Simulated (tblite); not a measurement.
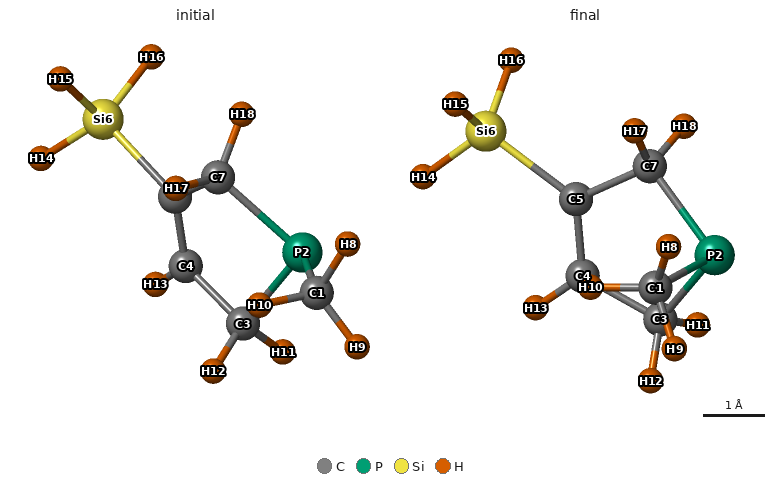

The structure of C5H11PSi before (left) and after (right) a relaxation, at one scale.

A ball-and-stick model, seen from a free direction.

These are results of tblite, GFN2-xTB geometry optimisation, gas phase, not measurements. 

**Summarise the run.**

H17 moves most after the best rigid fit: 1.53 Å. By element the largest moves are H 1.53 Å, C 0.86 Å, Si 0.60 Å, P 0.37 Å. Near-neighbour distances that change, for instance: C4–C5 1.275 → 1.328 Å, C1–H8 1.134 → 1.089 Å, C4–H13 1.120 → 1.080 Å, C1–P2 1.822 → 1.854 Å. Among the angles between lasting bonds that change: C1–P2–C3 112.6° → 97.1°, C1–P2–C7 108.1° → 97.1°, P2–C7–C5 100.9° → 107.2°. Groups turn about P2–C7 by about 55°, P2–C3 by about 50°, C5–C7 by about 35°. After 145 geometry steps the energy has fallen by 16.6 kcal/mol.

Timing: the GFN2-xTB geometry optimisation behind this (18 atoms in its input) needed 1.1 s of wall time on one thread of Arm Neoverse V1, with a peak memory of 0.18 GiB. The host was shared with other jobs, which can slow a run.
